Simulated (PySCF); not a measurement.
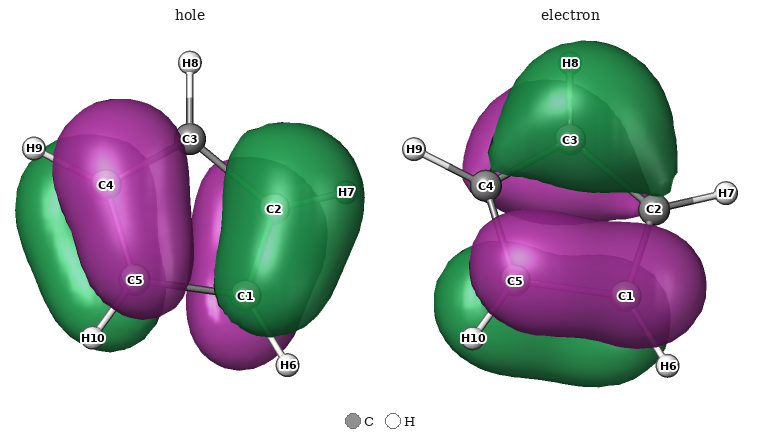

*C$_{5}$H$_{5}$, charge +1, SMILES `C1=C[CH+]C=C1`. Leading natural transition orbital pair of S₁ (TDA singlet states); the surfaces enclose about 85 % of each orbital's density.*

PySCF calculation, PBE0/6-31+G*, gas phase; geometry: GFN2-xTB. This is a single-reference result, which may miss multireference character in this system. No frequency check shows the geometry to be a minimum.

**Give its energy, strength and character.**

1.01 eV (1229 nm), f = 0.004, π → π*; the leading pair carries 99 %; hole on C2 and C4 (26 % each), C1 and C5 (18 % each) and C3 (5 %), electron on C3 (36 %), C1 and C5 (21 % each) and C2 and C4 (7 % each); their centroids lie 0.2 Å apart. In canonical orbitals it is mainly HOMO → LUMO (99 %). The HOMO–LUMO gap is 2.22 eV.

Time and hardware: the PySCF run behind this (10 atoms in its input) took 55 s (wall time) on one thread of Intel Xeon Platinum 8488C (Sapphire Rapids). The host was shared with other jobs.
